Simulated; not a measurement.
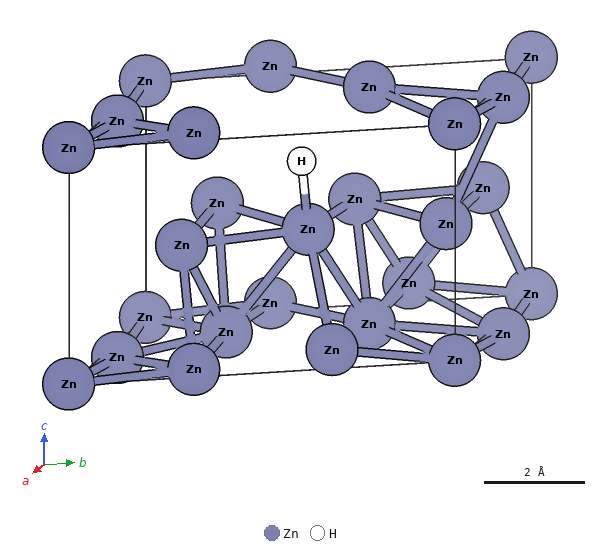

The input geometry (ball-and-stick view of the cell of the calculation, seen slightly off an axis). An atom can appear more than once, as a periodic image.

**Molecular dynamics, with input and output: Zn12H (part 1 of 4)**

The run: molecular dynamics of Zn12H (defect cell, 13 atoms in the cell). Method and program: DFT r2SCAN, scalar-relativistic, plane waves, PAW, no spin polarisation.

One setting was made poor on purpose. It belongs to a series of runs on one base structure; here: dynamics from the last frame of the run before.

## The input
```yaml
accuracy: low
crystal:
  lattice:
    - [5.32, 0.0, 0.0]
    - [-3.99, 6.910883, 0.0]
    - [0.0, 0.0, 4.93696]
  atoms:
    - { symbol: Zn, position: [-0.00589204, -0.00263165, 0.0019389] }
    - { symbol: Zn, position: [0.20180007, 0.22523862, 0.52135237] }
    - { symbol: Zn, position: [0.01523785, 0.32560394, 0.0369836] }
    - { symbol: Zn, position: [0.20329033, 0.58139381, 0.50232135] }
    - { symbol: Zn, position: [0.04765872, 0.69053037, 0.09309574] }
    - { symbol: Zn, position: [0.12834468, 0.89925419, 0.49776626] }
    - { symbol: Zn, position: [0.5444846, 0.03446295, -0.0162023] }
    - { symbol: Zn, position: [0.71610823, 0.23471899, 0.48662002] }
    - { symbol: Zn, position: [0.49816032, 0.30707758, 0.05116171] }
    - { symbol: Zn, position: [0.64589276, 0.5487421, 0.50290879] }
    - { symbol: Zn, position: [0.4894839, 0.67632925, 0.04744038] }
    - { symbol: Zn, position: [0.65425702, 0.90763265, 0.49322492] }
    - { symbol: H, position: [0.82837355, 0.56807302, 0.84006274] }
basis:
  ecutwfc: 500.0
kpoints:
  mp_grid: { grid: [4, 3, 3] }
hamiltonian:
  xc: r2scan
scf:
  occupations: { method: fermi_dirac, width: 0.15 }
  lower_state_search: "off"
  max_iter: 85
md:
  timestep: 0.75
  n_steps: 200
  ensemble: nvt_nose_hoover
  temperature: 1260.0
  initial_velocities: zero
  seed: 29473
  nose_hoover: { tau: 100.0, chain_length: 1 }
```

Command:
```bash
dft run input.yaml --threads 4 --pin off --max-ram 10240MiB --backend cpu --events-out ev --progress --plain --runs-dir out
```

## What the program printed
```
Warning: md: disabling space-group detection — thermal motion breaks the input geometry's symmetry, so no spatial operation reduces the k-mesh or symmetrises the density; time reversal is kept, so that k and −k are solved as one point where they differ and the mesh holds both, and exact exchange and, on two spinor components, a DFT+U term hold to it where the run has them: on two components no moment then forms, and a state that bears one, which a typed moment (crystal.atoms[].spin; refused beside efield: under a hybrid functional) reaches, can lie lower, under hf by electronvolts; crystal.symmetry.detect: false (a key that needs symmetry detection or time reversal refuses this as the deck is read) with time_reversal: false beside it drops time reversal too
settings of this run that can trade accuracy for cost: accuracy: low. Do not mix this run's numbers with those of runs without the same settings; the input reference describes each key
band count auto-derived: 89 (N_el = 145.0; filled up to band 73; 87 by the electrons, moments and atoms)
Engine: dft, x86_64-unknown-linux-gnu
Pseudopotentials: kind: paw
Pseudopotential: Zn, paw, valence charge 12, recommended cutoff 500 eV (meta_gga), Zn.paw
Pseudopotential: H, paw, valence charge 1, recommended cutoff 500 eV (meta_gga), H.paw
Functional definition: r2SCAN
  parameter k0 = 0.174
  parameter k1 = 0.065
  parameter a1 = 4.9479
  exchange = r2scan_x(k0 = k0, k1 = k1, a1 = a1)
  correlation = r2scan_c
Crystal: 13 atoms, lattice volume = 181.512 Å³
Basis set: ecut = 500 eV, 4585 PW (Γ), exchange–correlation on 120×180×120 points (27 copies of the dense FFT grid, shifted against one another)
Bands: 89, of which v1, the nominal top of the filled ones, is band 73 counted from 1 (72 counted from 0)
Symmetry: 1 space group operations
k-points: 19 of 36 (time reversal used)
Non-local potential: Zn, projectors of the file, l = 0: 2, l = 1: 2, l = 2: 3, l = 3: 1
Non-local potential: H, projectors of the file, l = 0: 2, l = 1: 1
PAW form: soft (Blöchl's): semilocal exchange-correlation on the pseudo side does not see the compensation charge
PAW frozen core: Zn, regenerated for the run's functional (the file was generated under x = pbe(κ = 0.804, μ = 0.2195149727645171), c = pbe(β = 0.06672455060314922))
PAW one-centre angular grid: Zn, 590 points (default); XC on 261 of its mesh's 2673 points in the sphere
PAW one-centre angular grid: H, 302 points (default); XC on 160 Gauss nodes
Initial density: superposition of atomic densities (neutral atoms: chi_scale 0, normalization atom), corrected by the library's trained network
Initial wavefunctions: pseudopotential atomic-orbital guess
Functional: x = r2scan, c = r2scan; τ floored in thin density (d = 2e-4 eV/Å³)
SCF iter   1: F=-39921.831740 eV  HF=-39922.266056 eV  |F-HF|=4.34e-1  |Δ(HF+E_count)|=         —  Δρ=2.20e-2  dr2=4.42e-1  dr2_τ=1.63e-2  ethr=1.77e-3  ⟨swp⟩=9.2  Hψ=8248  notcnv=0  defer=22
preconditioner: auto → Kerker (q_TF=auto, 2.628 Å⁻¹)  [metal: Δε(μ)=0.006 eV  Ē_g=11.881 eV  σ=0.150 eV  W_gap=0.01  n_scr=46 (ndim 8)  ℏωp=33.2 eV  f_vac=0.000  D(μ)=2.95/eV (n_scr^D=14)]
SCF iter   2: F=-39922.160594 eV  HF=-39922.202724 eV  |F-HF|=4.21e-2  |Δ(HF+E_count)|=   6.33e-2  Δρ=2.04e-3  dr2=9.33e-3  dr2_τ=1.93e-3  ethr=3.05e-4  ⟨swp⟩=2.0  Hψ=3672  notcnv=0  defer=43
SCF iter   3: F=-39922.178379 eV  HF=-39922.189942 eV  |F-HF|=1.16e-2  |Δ(HF+E_count)|=   1.28e-2  Δρ=4.26e-3  dr2=2.28e-2  dr2_τ=4.24e-5  ethr=6.43e-6  ⟨swp⟩=2.0  Hψ=3110  notcnv=0  defer=43
SCF iter   4: F=-39922.183927 eV  HF=-39922.184717 eV  |F-HF|=7.90e-4  |Δ(HF+E_count)|=   5.23e-3  Δρ=9.77e-4  dr2=2.42e-3  dr2_τ=1.17e-5  ethr=6.43e-6  ⟨swp⟩=2.0  Hψ=3091  notcnv=0  defer=43
SCF iter   5: F=-39922.184513 eV  HF=-39922.184987 eV  |F-HF|=4.75e-4  |Δ(HF+E_count)|=   2.70e-4  Δρ=5.66e-4  dr2=6.53e-4  dr2_τ=2.92e-6  ethr=1.67e-6  ⟨swp⟩=2.0  Hψ=3067  notcnv=0  defer=43
SCF iter   6: F=-39922.184871 eV  HF=-39922.184924 eV  |F-HF|=5.34e-5  |Δ(HF+E_count)|=   6.31e-5  Δρ=2.72e-4  dr2=1.71e-4  dr2_τ=9.55e-7  ethr=4.50e-7  ⟨swp⟩=2.0  Hψ=3091  notcnv=0  defer=43
SCF iter   7: F=-39922.184959 eV  HF=-39922.184955 eV  |F-HF|=4.07e-6  |Δ(HF+E_count)|=   3.05e-5  Δρ=6.69e-5  dr2=1.08e-5  dr2_τ=1.09e-7  ethr=1.18e-7  ⟨swp⟩=2.0  Hψ=3111  notcnv=0  defer=43
SCF iter   8: F=-39922.184930 eV  HF=-39922.184930 eV  |F-HF|=3.41e-7  |Δ(HF+E_count)|=   2.47e-5  Δρ=2.15e-5  dr2=9.98e-7  dr2_τ=6.98e-9  ethr=7.47e-9  ⟨swp⟩=2.0  Hψ=3036  notcnv=0  defer=43
SCF iter   9: F=-39922.184929 eV  HF=-39922.184931 eV  |F-HF|=1.16e-6  |Δ(HF+E_count)|=   5.61e-7  Δρ=2.35e-5  dr2=7.04e-7  dr2_τ=5.30e-9  ethr=6.88e-10  ⟨swp⟩=2.0  Hψ=3035  notcnv=0  defer=43
SCF iter  10: F=-39922.184930 eV  HF=-39922.184930 eV  |F-HF|=6.98e-9  |Δ(HF+E_count)|=   2.47e-7  Δρ=4.18e-6  dr2=3.40e-8  dr2_τ=2.74e-10  ethr=4.86e-10  ⟨swp⟩=2.0  Hψ=3034  notcnv=0  defer=43
SCF iter  11: F=-39922.184930 eV  HF=-39922.184930 eV  |F-HF|=1.32e-9  |Δ(HF+E_count)|=   1.20e-8  Δρ=1.31e-6  dr2=3.02e-9  dr2_τ=2.51e-11  ethr=8.97e-12  ⟨swp⟩=5.0  Hψ=7144  notcnv=0
SCF 1 converged in 11 iterations: F = -39922.184930 eV  dr2 = 3.02e-9
  greatest PAW one-centre occupation: 0.983 electrons in one spin orbital (limit 2), on the Zn atom at site 5 (counted from 0), in its partial waves of l = 2
md step     0: t =     0.00 fs  T =     0.0 K  F+E_penalty+E_count = -39922.18493031 eV  E_kin = 0.000000 eV  conserved = -39922.18493031 eV  (11 SCF iters)
Initial density: handed on by an earlier stage of this run
Initial wavefunctions: those handed on with the density
iter 1 solved again at ethr=3.87e-9 eV; its pass at ethr=3.10e-3 eV (dr2=5.62e-6 eV) is discarded
SCF iter   1: F=-39922.186309 eV  HF=-39922.186311 eV  |F-HF|=1.63e-6  |Δ(HF+E_count)|=         —  Δρ=5.82e-5  dr2=5.19e-6  dr2_τ=3.93e-7  ethr=3.87e-9  ⟨swp⟩=2.0  Hψ=7314  notcnv=0
preconditioner: auto → Kerker (q_TF=auto, 2.628 Å⁻¹)  [metal: Δε(μ)=0.015 eV  Ē_g=11.664 eV  σ=0.150 eV  W_gap=0.02  n_scr=46 (ndim 8)  ℏωp=33.2 eV  f_vac=0.000  D(μ)=2.92/eV (n_scr^D=14)]
SCF iter   2: F=-39922.186310 eV  HF=-39922.186310 eV  |F-HF|=5.64e-7  |Δ(HF+E_count)|=   4.40e-7  Δρ=3.51e-5  dr2=2.07e-6  dr2_τ=9.18e-9  ethr=3.58e-9  ⟨swp⟩=1.9  Hψ=2327  notcnv=0
SCF iter   3: F=-39922.186310 eV  HF=-39922.186310 eV  |F-HF|=5.52e-7  |Δ(HF+E_count)|=   9.99e-8  Δρ=1.72e-5  dr2=3.01e-7  dr2_τ=3.41e-9  ethr=1.42e-9  ⟨swp⟩=2.0  Hψ=3059  notcnv=0
SCF iter   4: F=-39922.186310 eV  HF=-39922.186310 eV  |F-HF|=6.53e-9  |Δ(HF+E_count)|=   1.77e-7  Δρ=4.47e-6  dr2=3.83e-8  dr2_τ=5.06e-10  ethr=2.08e-10  ⟨swp⟩=2.0  Hψ=3072  notcnv=0
SCF iter   5: F=-39922.186310 eV  HF=-39922.186310 eV  |F-HF|=1.51e-9  |Δ(HF+E_count)|=   1.81e-8  Δρ=1.85e-6  dr2=5.66e-9  dr2_τ=1.27e-10  ethr=8.97e-12  ⟨swp⟩=5.0  Hψ=7202  notcnv=0
SCF 2 converged in 5 iterations: F = -39922.186310 eV  dr2 = 5.66e-9
md step     1: t =     0.75 fs  T =     0.9 K  F+E_penalty+E_count = -39922.18631018 eV  E_kin = 0.001374 eV  conserved = -39922.18493663 eV  (5 SCF iters)
[... from here on the SCF iterations and repeated set-up lines of each step are left out, up to the last step ...]
md step     2: t =     1.50 fs  T =     3.5 K  F+E_penalty+E_count = -39922.19034989 eV  E_kin = 0.005396 eV  conserved = -39922.18495447 eV  (6 SCF iters)
md step     3: t =     2.25 fs  T =     7.6 K  F+E_penalty+E_count = -39922.19676697 eV  E_kin = 0.011789 eV  conserved = -39922.18498071 eV  (6 SCF iters)
md step     4: t =     3.00 fs  T =    13.0 K  F+E_penalty+E_count = -39922.20514342 eV  E_kin = 0.020142 eV  conserved = -39922.18501117 eV  (8 SCF iters)
md step     5: t =     3.75 fs  T =    19.3 K  F+E_penalty+E_count = -39922.21498979 eV  E_kin = 0.029970 eV  conserved = -39922.18504164 eV  (2 SCF iters)
md step     6: t =     4.50 fs  T =    26.3 K  F+E_penalty+E_count = -39922.22581115 eV  E_kin = 0.040787 eV  conserved = -39922.18506862 eV  (3 SCF iters)
md step     7: t =     5.25 fs  T =    33.6 K  F+E_penalty+E_count = -39922.23716252 eV  E_kin = 0.052151 eV  conserved = -39922.18508948 eV  (3 SCF iters)
md step     8: t =     6.00 fs  T =    41.1 K  F+E_penalty+E_count = -39922.24868710 eV  E_kin = 0.063710 eV  conserved = -39922.18510338 eV  (3 SCF iters)
md step     9: t =     6.75 fs  T =    48.5 K  F+E_penalty+E_count = -39922.26013715 eV  E_kin = 0.075219 eV  conserved = -39922.18511019 eV  (2 SCF iters)
md step    10: t =     7.50 fs  T =    55.8 K  F+E_penalty+E_count = -39922.27138147 eV  E_kin = 0.086549 eV  conserved = -39922.18510986 eV  (8 SCF iters)
md step    11: t =     8.25 fs  T =    63.0 K  F+E_penalty+E_count = -39922.28240399 eV  E_kin = 0.097685 eV  conserved = -39922.18510325 eV  (4 SCF iters)
md step    12: t =     9.00 fs  T =    70.1 K  F+E_penalty+E_count = -39922.29329753 eV  E_kin = 0.108722 eV  conserved = -39922.18509067 eV  (3 SCF iters)
md step    13: t =     9.75 fs  T =    77.3 K  F+E_penalty+E_count = -39922.30425346 eV  E_kin = 0.119853 eV  conserved = -39922.18507283 eV  (4 SCF iters)
md step    14: t =    10.50 fs  T =    84.7 K  F+E_penalty+E_count = -39922.31554573 eV  E_kin = 0.131352 eV  conserved = -39922.18505124 eV  (3 SCF iters)
md step    15: t =    11.25 fs  T =    92.5 K  F+E_penalty+E_count = -39922.32750662 eV  E_kin = 0.143554 eV  conserved = -39922.18502818 eV  (3 SCF iters)
md step    16: t =    12.00 fs  T =   101.1 K  F+E_penalty+E_count = -39922.34049166 eV  E_kin = 0.156813 eV  conserved = -39922.18500712 eV  (4 SCF iters)
md step    17: t =    12.75 fs  T =   110.5 K  F+E_penalty+E_count = -39922.35483395 eV  E_kin = 0.171466 eV  conserved = -39922.18499101 eV  (3 SCF iters)
md step    18: t =    13.50 fs  T =   121.1 K  F+E_penalty+E_count = -39922.37079253 eV  E_kin = 0.187772 eV  conserved = -39922.18498328 eV  (3 SCF iters)
md step    19: t =    14.25 fs  T =   132.7 K  F+E_penalty+E_count = -39922.38850214 eV  E_kin = 0.205872 eV  conserved = -39922.18498636 eV  (3 SCF iters)
md step    20: t =    15.00 fs  T =   145.5 K  F+E_penalty+E_count = -39922.40793519 eV  E_kin = 0.225742 eV  conserved = -39922.18500155 eV  (8 SCF iters)
md step    21: t =    15.75 fs  T =   159.4 K  F+E_penalty+E_count = -39922.42888373 eV  E_kin = 0.247182 eV  conserved = -39922.18502895 eV  (4 SCF iters)
md step    22: t =    16.50 fs  T =   174.0 K  F+E_penalty+E_count = -39922.45096687 eV  E_kin = 0.269821 eV  conserved = -39922.18506603 eV  (3 SCF iters)
md step    23: t =    17.25 fs  T =   189.0 K  F+E_penalty+E_count = -39922.47366194 eV  E_kin = 0.293146 eV  conserved = -39922.18510921 eV  (4 SCF iters)
md step    24: t =    18.00 fs  T =   204.1 K  F+E_penalty+E_count = -39922.49635449 eV  E_kin = 0.316552 eV  conserved = -39922.18515429 eV  (4 SCF iters)
md step    25: t =    18.75 fs  T =   218.8 K  F+E_penalty+E_count = -39922.51840030 eV  E_kin = 0.339401 eV  conserved = -39922.18519715 eV  (4 SCF iters)
md step    26: t =    19.50 fs  T =   232.8 K  F+E_penalty+E_count = -39922.53919369 eV  E_kin = 0.361095 eV  conserved = -39922.18523304 eV  (4 SCF iters)
md step    27: t =    20.25 fs  T =   245.7 K  F+E_penalty+E_count = -39922.55823853 eV  E_kin = 0.381142 eV  conserved = -39922.18525713 eV  (4 SCF iters)
md step    28: t =    21.00 fs  T =   257.4 K  F+E_penalty+E_count = -39922.57521917 eV  E_kin = 0.399228 eV  conserved = -39922.18526520 eV  (4 SCF iters)
md step    29: t =    21.75 fs  T =   267.7 K  F+E_penalty+E_count = -39922.59006496 eV  E_kin = 0.415285 eV  conserved = -39922.18525377 eV  (5 SCF iters)
md step    30: t =    22.50 fs  T =   276.9 K  F+E_penalty+E_count = -39922.60299537 eV  E_kin = 0.429528 eV  conserved = -39922.18522226 eV  (9 SCF iters)
md step    31: t =    23.25 fs  T =   285.3 K  F+E_penalty+E_count = -39922.61452398 eV  E_kin = 0.442465 eV  conserved = -39922.18517534 eV  (4 SCF iters)
md step    32: t =    24.00 fs  T =   293.2 K  F+E_penalty+E_count = -39922.62539586 eV  E_kin = 0.454829 eV  conserved = -39922.18512273 eV  (4 SCF iters)
md step    33: t =    24.75 fs  T =   301.4 K  F+E_penalty+E_count = -39922.63644115 eV  E_kin = 0.467437 eV  conserved = -39922.18507926 eV  (4 SCF iters)
md step    34: t =    25.50 fs  T =   310.1 K  F+E_penalty+E_count = -39922.64835244 eV  E_kin = 0.480967 eV  conserved = -39922.18506330 eV  (5 SCF iters)
md step    35: t =    26.25 fs  T =   319.6 K  F+E_penalty+E_count = -39922.66142926 eV  E_kin = 0.495709 eV  conserved = -39922.18508961 eV  (4 SCF iters)
md step    36: t =    27.00 fs  T =   329.7 K  F+E_penalty+E_count = -39922.67536318 eV  E_kin = 0.511355 eV  conserved = -39922.18516510 eV  (4 SCF iters)
md step    37: t =    27.75 fs  T =   339.7 K  F+E_penalty+E_count = -39922.68914450 eV  E_kin = 0.526901 eV  conserved = -39922.18528543 eV  (4 SCF iters)
md step    38: t =    28.50 fs  T =   348.6 K  F+E_penalty+E_count = -39922.70114910 eV  E_kin = 0.540741 eV  conserved = -39922.18543248 eV  (4 SCF iters)
md step    39: t =    29.25 fs  T =   355.2 K  F+E_penalty+E_count = -39922.70942363 eV  E_kin = 0.550945 eV  conserved = -39922.18557564 eV  (4 SCF iters)
md step    40: t =    30.00 fs  T =   358.3 K  F+E_penalty+E_count = -39922.71214971 eV  E_kin = 0.555716 eV  conserved = -39922.18567461 eV  (9 SCF iters)
md step    41: t =    30.75 fs  T =   357.2 K  F+E_penalty+E_count = -39922.70823771 eV  E_kin = 0.553988 eV  conserved = -39922.18568659 eV  (5 SCF iters)
md step    42: t =    31.50 fs  T =   352.0 K  F+E_penalty+E_count = -39922.69794981 eV  E_kin = 0.546028 eV  conserved = -39922.18557886 eV  (5 SCF iters)
md step    43: t =    32.25 fs  T =   344.2 K  F+E_penalty+E_count = -39922.68335773 eV  E_kin = 0.533892 eV  conserved = -39922.18534665 eV  (5 SCF iters)
md step    44: t =    33.00 fs  T =   336.1 K  F+E_penalty+E_count = -39922.66834323 eV  E_kin = 0.521405 eV  conserved = -39922.18503490 eV  (4 SCF iters)
md step    45: t =    33.75 fs  T =   331.0 K  F+E_penalty+E_count = -39922.65786236 eV  E_kin = 0.513433 eV  conserved = -39922.18474274 eV  (4 SCF iters)
md step    46: t =    34.50 fs  T =   331.6 K  F+E_penalty+E_count = -39922.65645780 eV  E_kin = 0.514425 eV  conserved = -39922.18458943 eV  (5 SCF iters)
md step    47: t =    35.25 fs  T =   339.6 K  F+E_penalty+E_count = -39922.66651165 eV  E_kin = 0.526731 eV  conserved = -39922.18465277 eV  (5 SCF iters)
md step    48: t =    36.00 fs  T =   354.3 K  F+E_penalty+E_count = -39922.68711400 eV  E_kin = 0.549503 eV  conserved = -39922.18492102 eV  (4 SCF iters)
md step    49: t =    36.75 fs  T =   373.2 K  F+E_penalty+E_count = -39922.71423292 eV  E_kin = 0.578847 eV  conserved = -39922.18529793 eV  (5 SCF iters)
md step    50: t =    37.50 fs  T =   392.7 K  F+E_penalty+E_count = -39922.74212494 eV  E_kin = 0.609169 eV  conserved = -39922.18565443 eV  (9 SCF iters)
md step    51: t =    38.25 fs  T =   409.4 K  F+E_penalty+E_count = -39922.76525577 eV  E_kin = 0.635036 eV  conserved = -39922.18588503 eV  (5 SCF iters)
md step    52: t =    39.00 fs  T =   420.8 K  F+E_penalty+E_count = -39922.77991933 eV  E_kin = 0.652768 eV  conserved = -39922.18593508 eV  (5 SCF iters)
md step    53: t =    39.75 fs  T =   426.4 K  F+E_penalty+E_count = -39922.78513318 eV  E_kin = 0.661350 eV  conserved = -39922.18579922 eV  (5 SCF iters)
md step    54: t =    40.50 fs  T =   427.2 K  F+E_penalty+E_count = -39922.78275606 eV  E_kin = 0.662561 eV  conserved = -39922.18551622 eV  (5 SCF iters)
md step    55: t =    41.25 fs  T =   425.8 K  F+E_penalty+E_count = -39922.77689306 eV  E_kin = 0.660401 eV  conserved = -39922.18516617 eV  (4 SCF iters)
```

Cost: the r2SCAN dynamics run behind this (13 atoms in its input) needed 20 min of wall time on 4 threads of Intel Xeon 6975P-C (Granite Rapids), with a peak memory of 1.2 GiB. The host was shared, so the time is rough. The program was a development build.
